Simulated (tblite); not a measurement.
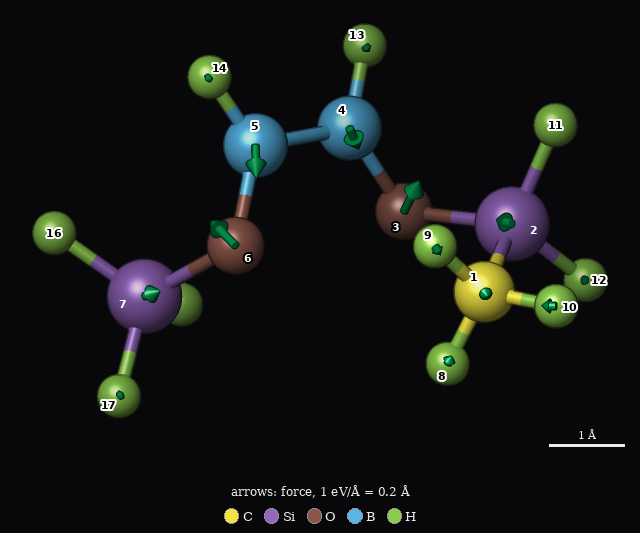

Starting geometry of CH10B2O2Si2 with the computed forces as green arrows. The picture is a ball-and-stick view, seen at a tilt.

The calculation used tblite 0.8.0, GFN2-xTB geometry optimisation, gas phase. 

### What follows when this structure is relaxed?

It isn't relaxed: the largest force vector, on an O atom, is 3.47 eV/Å. The final displacements follow the starting forces only in part (cosine between the two patterns 0.32). After 154 geometry steps the energy has fallen by 45.8 kcal/mol. An H atom moves most after the best rigid fit: 1.17 Å. Largest moves by element: H 1.17 Å, O 1.03 Å, B 0.42 Å, Si 0.41 Å, C 0.33 Å. Some distances before and after: B–O 1.468 → 1.329 Å, O–Si 1.734 → 1.616 Å, B–O 1.446 → 1.329 Å, C–H 1.121 → 1.086 Å. Bond angles that change, for instance: B–O–Si 106.3° → 151.3°, Si–O–B 107.0° → 150.6°, O–Si–H 110.8° → 103.3°. Among other motions, groups turn about B–O by about 100°, B–O by about 95°, O–Si by about 80°. The run took 1.1 s on 1 thread of Arm Neoverse V1, on a shared host.
